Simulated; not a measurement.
A series of calculations on AlBH₆O₂

**1. Relaxation**

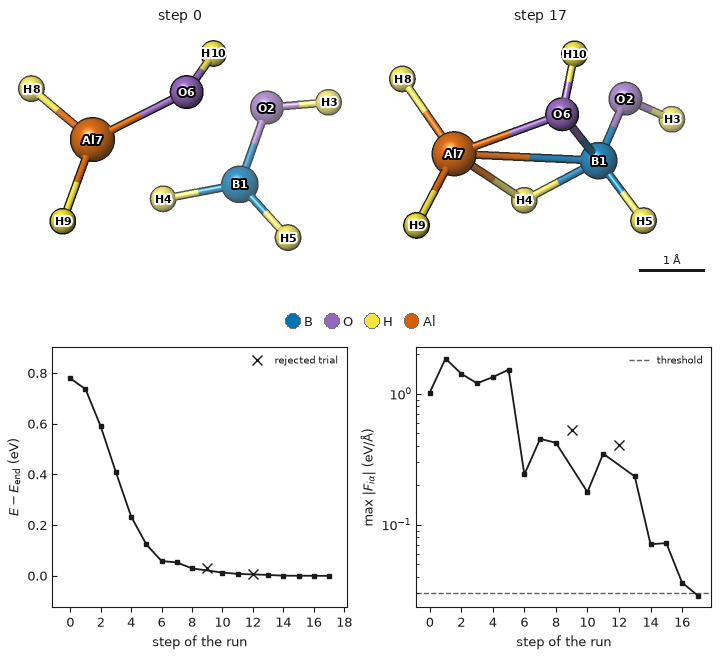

First and last geometry of a relaxation of AlBH$_{6}$O$_{2}$, with the history of the run. The picture is a ball-and-stick view, seen at a tilt.

The run was meant to prepare an end point of a later path (reaction) calculation, from a guessed geometry; whether the relaxed structure still is that end point isn't judged here.

Theory: RKS PBE0/6-31G* in the program. (no spin polarisation; force threshold 0.03 eV/Å; at most 50 steps)

> Did the run converge, and what did it change?

It converged. The energy falls by 0.779 eV in 15 accepted moves (17 points after the start). Largest force component: 1 eV/Å at the start, 0.029 eV/Å at the end. The line search rejected the trial steps at points 9, 12 of the run, counted from 0. The largest move after the best rigid fit is that of H3, 0.65 Å. Largest moves by element: H 0.65 Å, B 0.59 Å, O 0.52 Å, Al 0.35 Å. Among the contacts that change: B1–O6 2.599 → 1.536 Å, B1–Al7 2.789 → 2.361 Å, H4–Al7 2.107 → 1.729 Å, B1–H4 1.226 → 1.390 Å. New bonds form, among them: B1–O6 (2.60 → 1.54 Å), H4–Al7 (2.11 → 1.73 Å). Among the angles between lasting bonds that change: H4–B1–H5 121.5° → 102.5°, O6–Al7–H8 120.1° → 110.2°, O2–B1–H4 114.9° → 110.4°. Among other motions, torsion angles change about O6–Al7 by about 45°. Cost: 53 s on 1 thread of Arm Neoverse V2, on a shared host, peak memory 0.14 GiB.

**2. Relaxation**

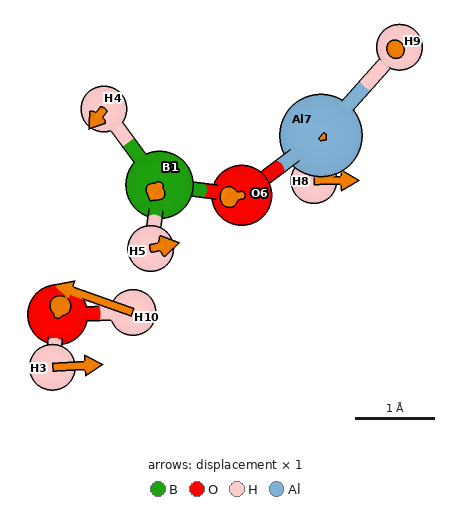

This is a relaxation of AlBH6O2. The starting structure is drawn; orange arrows show the displacements, at their true length. The two geometries are superimposed by the best rigid fit.

The picture is a ball-and-stick view, seen from a free direction.

The run was meant to prepare an end point of a later path (reaction) calculation, from a guessed geometry; whether the relaxed structure still is that end point isn't judged here.

The calculation used RKS PBE0/6-31G* in the program. Settings: no spin polarisation; force threshold 0.03 eV/Å; at most 50 steps.

### Which element moves most?

Hydrogen: up to 1.08 Å, against 0.73 Å for oxygen.

### Describe the change and its energy.

Over 28 accepted moves (33 points after the start) the energy falls by 19.1 kJ/mol. Largest force component: 0.8 eV/Å at the start, 0.021 eV/Å at the end. The line search rejected the trial steps at points 7, 11, 17, 19, 22 of the run, counted from 0. The forces were under the threshold at step 16 (counted from 0), but the run went on from there. The largest move after the best rigid fit is that of an H atom, 1.08 Å. Largest moves by element: H 1.08 Å, O 0.73 Å, B 0.38 Å, Al 0.10 Å. Among the contacts that change: B–O 2.605 → 1.779 Å, B–O 1.380 → 1.405 Å, Al–O 1.716 → 1.692 Å, H–O 0.984 → 0.972 Å. Among the angles between lasting bonds that change: H–B–H 121.4° → 117.5°, O–Al–H 118.7° → 121.6°, H–B–O 119.9° → 117.1°. Among other motions, torsion angles change about B–O by about 70°, Al–O by about 60°. The run took 87 s on 1 thread of Arm Neoverse V2, on a shared host, peak memory 0.14 GiB.

Limits of the set-up: the start holds two separate molecules, 2.2 Å apart at their closest, whose relative position is a soft coordinate and is computed without a dispersion correction.

**3. Path**

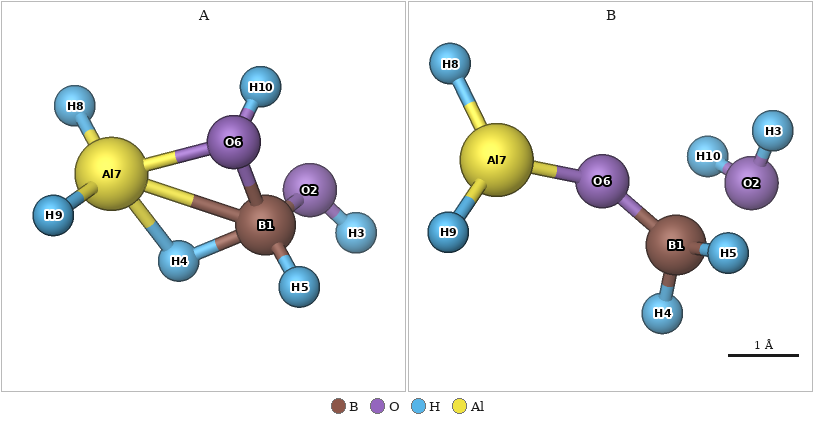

The two relaxed end points of a path for AlBH₆O₂. Style: ball-and-stick. Shown at a tilt.

Theory: RKS PBE0/6-31G*.

Settings: 9 movable images; climbing image; force threshold 0.05 eV/Å; iteration limit 55.

Start:
```xyz
10

B    -0.1935    0.4579    0.6161
O    -0.4872   -0.7340    1.2846
H    -0.6328   -1.4565    0.6660
H     1.1732    0.7087    0.6523
H    -0.4552    0.6054   -0.5500
O    -0.6719    1.6248    1.4925
Al    1.1426    2.0123    1.7873
H     1.5872    1.4961    3.2207
H     1.6125    3.3442    1.0687
H    -1.1729    1.2354    2.2268
```

End:
```xyz
10

B     0.1197    0.4757    0.3426
O    -0.8584   -0.8414    1.0296
H    -1.6873   -0.4082    1.2880
H     1.0455   -0.1742   -0.0883
H    -0.6849    0.9030   -0.4584
O     0.3600    1.2507    1.4899
Al    1.1175    2.6271    2.1187
H     0.9653    2.8388    3.6883
H     1.9204    3.6361    1.1872
H    -0.3959   -1.0134    1.8671
```

### Predict the minimum-energy path and its barrier.

The energy climbs by 1.29 eV to image 5 and then falls by 0.56 eV, so the end point sits at +0.73 eV. Breaking: H4–Al7 (1.73 → 3.37 at the top → 3.57 Å), O6–H10 (0.97 → 1.20 at the top → 2.42 Å). Forming: O2–H10 (2.29 → 1.25 at the top → 0.97 Å). The band converged in 39 iterations, with a climbing image at the top. At the top, the vibrational analysis gives one imaginary mode (1229i cm⁻¹), as a transition state must have.

Energies of the converged images:

```
image  path (Å)  E (eV)
    0      0.00   0.000
    1      0.78   0.059
    2      1.56   0.477
    3      2.34   0.788
    4      3.11   0.840
    5      3.89   1.288
    6      4.29   0.907
    7      4.69   0.756
    8      5.09   0.739
    9      5.48   0.735
   10      5.88   0.732
```

The geometry at the top of the path:

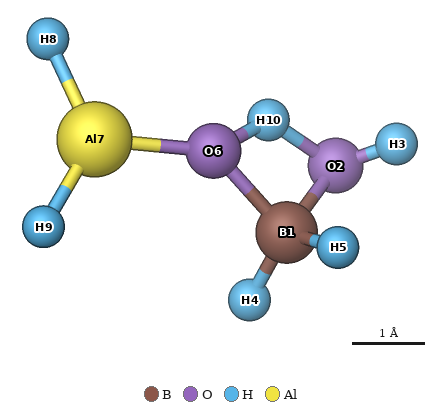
